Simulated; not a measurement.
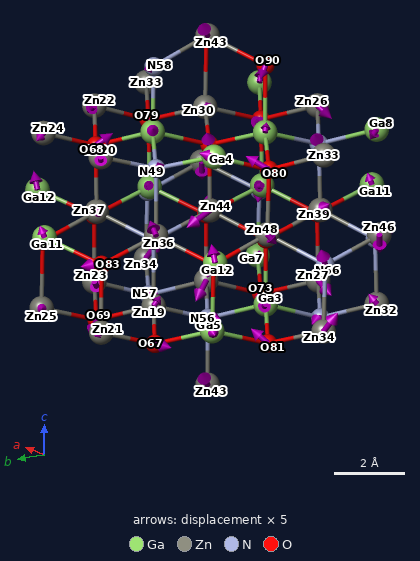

A relaxation of crystalline Ga$_{18}$Zn$_{30}$N$_{18}$O$_{30}$ (a generated structure). The starting structure is drawn; purple arrows show the displacements (the part carried along by the change of the cell is left out), 5 times their true length.

Style: ball-and-stick. Shown: the atoms within 5.8 Å of the atom that moves most (axes of the cell of the calculation), from a free direction.

Level of theory: DFT, PBEsol, PAW, plane waves. Settings: plane-wave cutoff 420 eV; k-point mesh 1 × 1 × 1; mesh shifted by (0.25, 0.25, 0.25); no spin polarisation; cell relaxed at fixed alpha, beta, gamma; force threshold 0.03 eV/Å; at most 80 steps.

**What did the optimiser do to the structure, and how much energy did it gain?**

A Zn atom moves most relative to the cell: 0.19 Å along [0 2 −1]. By element the largest moves are Zn 0.19 Å, O 0.17 Å, N 0.14 Å, Ga 0.11 Å. The drawn cell changes as follows: a 9.636 → 9.670 Å (+0.4 %), b 11.127 → 11.153 Å (+0.2 %), c 10.407 → 10.467 Å (+0.6 %); the volume changes by +1.2 %. Some distances before and after: O–Zn 1.977 → 2.213 Å, O–Zn 1.929 → 2.133 Å, O–Zn 1.954 → 2.140 Å, O–Zn 1.927 → 2.111 Å. Bond angles that change, for instance: N–Zn–N 107.9° → 118.8°, Zn–N–Zn 112.0° → 101.3°, Zn–O–Zn 108.7° → 98.1°. The space group stays P1 (No. 1). The energy falls by 78.7 meV per atom in 5 accepted moves (7 points after the start). Largest force component: 2.2 eV/Å at the start, 0.0026 eV/Å at the end. Pressure: 0.84 GPa at the start and 0.00 GPa at the end. The SCF was repeated twice at an unchanged geometry on a basis and grid sized afresh for the cell, which shifted the energy by 0.6 meV per atom at most.

Timing: the run behind this (96 atoms in its input) took 18 s on one NVIDIA H100 GPU, with 4 threads of AMD EPYC 7R13. Launch command: `dft run in.yaml --threads 4 --pin off --max-ram 42750MiB --runs-dir r --events-out ev --progress --plain --backend cuda --devices 0, --max-vram 37GiB`. The host was shared, and the program was a development build.
